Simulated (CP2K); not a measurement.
**C2HClF2 (SMILES F/C=C(/F)Cl): a chain of runs**

Wanted: a structure relaxation (GFN2-xTB), then a structure relaxation, then a band of images between two shapes (GFN2-xTB) of C2HClF2. 

The calculation is run with CP2K 2026.2.

3 further runs of the same task are left out: 3 that didn't finish.

### Step 1. The structure to begin with

C2HClF2 has 6 atoms, charge 0, and is taken as a singlet. As SMILES, `F/C=C(/F)Cl`. The coordinates come from a GFN2-xTB relaxation. The run starts from this shape.

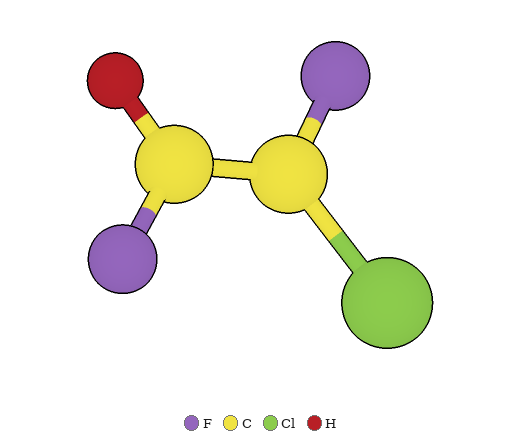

Viewed from a chosen angle; fluorine purple, carbon yellow, chlorine green, hydrogen red.

### Step 2. A geometry optimisation at GFN2-xTB (run 1)

molecule.xyz

```xyz
6

F     -1.527590     0.893060    -0.168120
C     -0.530870     0.245490     0.434430
C      0.494610    -0.249660    -0.246700
F      1.466220    -0.890080     0.411100
Cl     0.736260    -0.164950    -1.935940
H     -0.638630     0.166140     1.505240
```

mol.inp

```
&GLOBAL
   PROJECT_NAME mol
   RUN_TYPE GEO_OPT
   PRINT_LEVEL LOW
&END GLOBAL

&FORCE_EVAL
   METHOD Quickstep
   &DFT
      CHARGE 0
      MULTIPLICITY 1
      &QS
         METHOD XTB
         EPS_DEFAULT 1.0E-10
         &XTB
            GFN_TYPE TBLITE
            &TBLITE
               METHOD GFN2
            &END TBLITE
            CHECK_ATOMIC_CHARGES F
         &END XTB
      &END QS
      ! isolated system
      &POISSON
         PERIODIC NONE
         POISSON_SOLVER ANALYTIC
      &END POISSON
      ! self-consistent field
      &SCF
         SCF_GUESS ATOMIC
         EPS_SCF 1.0E-07
         MAX_SCF 150
         ADDED_MOS 2
         &DIAGONALIZATION
            ALGORITHM STANDARD
         &END DIAGONALIZATION
         &MIXING
            METHOD DIRECT_P_MIXING
            ALPHA 0.4
         &END MIXING
         &SMEAR ON
            METHOD FERMI_DIRAC
            ELECTRONIC_TEMPERATURE [K] 300
         &END SMEAR
      &END SCF
      &PRINT
         &MOMENTS
            PERIODIC F
            REFERENCE COM
            MAX_MOMENT 1
         &END MOMENTS
         &MULLIKEN OFF
         &END MULLIKEN
         &HIRSHFELD OFF
         &END HIRSHFELD
      &END PRINT
   &END DFT
   &SUBSYS
      &CELL
         ABC [angstrom] 19 17.8 19.4
         PERIODIC NONE
      &END CELL
      &TOPOLOGY
         COORD_FILE_NAME molecule.xyz
         COORD_FILE_FORMAT XYZ
         &CENTER_COORDINATES
         &END CENTER_COORDINATES
      &END TOPOLOGY
   &END SUBSYS
&END FORCE_EVAL

&MOTION
   &GEO_OPT
      OPTIMIZER BFGS
      MAX_ITER 100
      MAX_FORCE 4.5E-04
      RMS_FORCE 3.0E-04
   &END GEO_OPT
   &PRINT
      &TRAJECTORY
         &EACH
            GEO_OPT 1
         &END EACH
      &END TRAJECTORY
      &FORCES ON
         &EACH
            GEO_OPT 1
         &END EACH
      &END FORCES
      &RESTART OFF
      &END RESTART
      &RESTART_HISTORY OFF
      &END RESTART_HISTORY
   &END PRINT
&END MOTION
```

Launch:

```
$ OMP_NUM_THREADS=1 cp2k.psmp -i mol.inp > mol.out 2>&1
```

Output, cut to the lines that bear on the results:

```text
CP2K| version string:                                       CP2K version 2026.2
[...]
 GLOBAL| Method name                                                        CP2K
[...]
 GLOBAL| Run type                                                        GEO_OPT
[...]
                             - Atoms:                                          6
[...]
                             - Spherical basis functions:                     26
[...]
 Number of electrons:                                                         30
[...]
  *** SCF run converged in    17 steps ***
[...]
 ENERGY| Total FORCE_EVAL ( QS ) energy [hartree]            -18.764100508480375
[...]
 OPT| Step number                                                              0
[...]
 OPT| Total energy [hartree]                                      -18.7641005085
[...]
 OPT| Step number                                                              1
[...]
 OPT| Total energy [hartree]                                      -18.7641005860
[...]
 ***                    GEOMETRY OPTIMIZATION COMPLETED                      ***
[...]
  *** SCF run converged in     1 steps ***
[...]
  Fermi energy:                                                -0.29713390969232
[...]
 TB_DIPOLE| Moment [Debye]         -0.22628952      -0.02575032       1.17650571
 TB_DIPOLE| Derivative [a.u.]       0.00000000       0.00000000       0.00000000
 ENERGY| Total FORCE_EVAL ( QS ) energy [hartree]            -18.764100586033614
[...]
```

Wall time 1.6 s (1 thread of Intel Xeon Platinum 8259CL at 2.50GHz (Skylake/Cascade Lake), shared host); peak memory 0.19 GiB.

### Step 3. A structure relaxation at GFN2-xTB (run 2)

molecule.xyz

```xyz
6

F     -1.329632    -0.531369     1.165411
C     -0.530870     0.245490     0.434430
C      0.494610    -0.249660    -0.246700
F      1.466220    -0.890080     0.411100
Cl     0.736260    -0.164950    -1.935940
H     -0.795077     1.291648     0.451508
```

calc.inp

```
&global
  project calc
  run_type GEO_OPT
  print_level LOW
&end global

&motion
  &geo_opt
    optimizer BFGS
    max_iter 100
    max_force 4.5E-04
    rms_force 3.0E-04
  &end geo_opt
  &print
    &trajectory
      &each
        geo_opt 1
      &end each
    &end trajectory
    &forces ON
      &each
        geo_opt 1
      &end each
    &end forces
    &restart OFF
    &end restart
    &restart_history OFF
    &end restart_history
  &end print
&end motion

&force_eval
  method QUICKSTEP
  &dft
    &qs
      method XTB
      eps_default 1.0E-10
      &xtb
        gfn_type TBLITE
        &tblite
          method GFN2
        &end tblite
        check_atomic_charges F
      &end xtb
    &end qs
    &poisson
      periodic NONE
      poisson_solver ANALYTIC
    &end poisson
    &scf
      scf_guess ATOMIC
      eps_scf 1.0E-07
      max_scf 150
      added_mos 2
      &diagonalization
        algorithm STANDARD
      &end diagonalization
      &mixing
        method DIRECT_P_MIXING
        alpha 0.4
      &end mixing
      &smear ON
        method FERMI_DIRAC
        electronic_temperature [K] 300
      &end smear
    &end scf
    &print
      &moments
        periodic F
        reference COM
        max_moment 1
      &end moments
      &mulliken OFF
      &end mulliken
      &hirshfeld OFF
      &end hirshfeld
    &end print
  &end dft
  &subsys
    &cell
      abc 18.8 18.2 19.1
      periodic NONE
    &end cell
    &topology
      coord_file_name molecule.xyz
      coord_file_format XYZ
      &center_coordinates
      &end center_coordinates
    &end topology
  &end subsys
&end force_eval
```

Launch:

```
$ OMP_NUM_THREADS=1 cp2k.psmp calc.inp > calc.out
```

Output, cut to the lines that bear on the results:

```text
CP2K| version string:                                       CP2K version 2026.2
[...]
 GLOBAL| Method name                                                        CP2K
[...]
 GLOBAL| Run type                                                        GEO_OPT
[...]
                             - Atoms:                                          6
[...]
                             - Spherical basis functions:                     26
[...]
 Number of electrons:                                                         30
[...]
  *** SCF run converged in    20 steps ***
[...]
 ENERGY| Total FORCE_EVAL ( QS ) energy [hartree]            -18.704255602005329
[...]
 OPT| Step number                                                              0
[...]
 OPT| Total energy [hartree]                                      -18.7042556020
[...]
 OPT| Step number                                                             10
[...]
 OPT| Total energy [hartree]                                      -18.7618610467
[...]
 OPT| Step number                                                             11
[...]
 OPT| Total energy [hartree]                                      -18.7618638647
[...]
 ***                    GEOMETRY OPTIMIZATION COMPLETED                      ***
[...]
  *** SCF run converged in     1 steps ***
[...]
  Fermi energy:                                                -0.29951938848799
[...]
 TB_DIPOLE| Moment [Debye]         -0.80534618       1.34033297      -0.76044049
 TB_DIPOLE| Derivative [a.u.]       0.00000000       0.00000000       0.00000000
 ENERGY| Total FORCE_EVAL ( QS ) energy [hartree]            -18.761863864700857
[...]
```

Run time: 2.6 s. Hardware: 1 thread of Intel Xeon Platinum 8259CL at 2.50GHz (Skylake/Cascade Lake), shared host; peak memory 0.19 GiB.

Steps, from the record of the run:

| step | energy from the first frame kept (eV) | largest force (eV/Å) |
| --- | --- | --- |
| 1 | 0.0000 | 1.1836 |
| 2 | -0.4287 | 2.4663 |
| 3 | -0.6412 | 1.7143 |
| 4 | -0.8164 | 1.1182 |
| 5 | -0.8702 | 1.2932 |
| 6 | -0.8955 | 0.7012 |
| 7 | -0.9006 | 0.2179 |
| 8 | -0.9018 | 0.2473 |
| 9 | -0.9029 | 0.1488 |
| 10 | -0.9041 | 0.0605 |
| 11 | -0.9042 | 0.0213 |
| 12 | -0.9042 | 0.0213 |

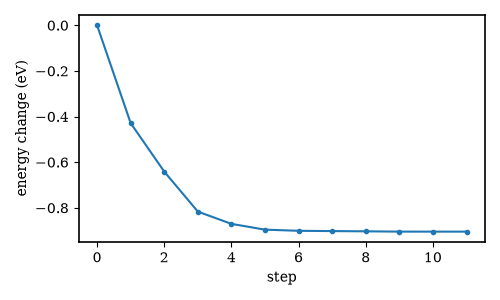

Energy along the run.

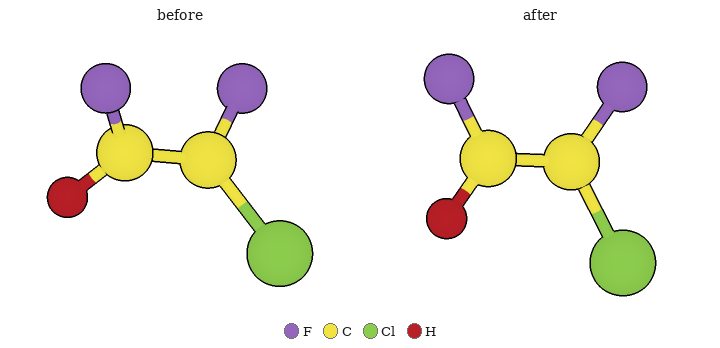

Before and after, at one scale.

After the run. Bond lengths: F1–C2 1.335 Å, C2–C3 1.327 Å, C3–F4 1.332 Å, C3–Cl5 1.710 Å, C2–H6 1.077 Å. Angles: F1–C2–C3 122.1°, C2–C3–F4 123.3°, C2–C3–Cl5 122.9°, F4–C3–Cl5 113.8°, F1–C2–H6 114.0°, C3–C2–H6 123.8°.

(Continued in part 2 of 2.)
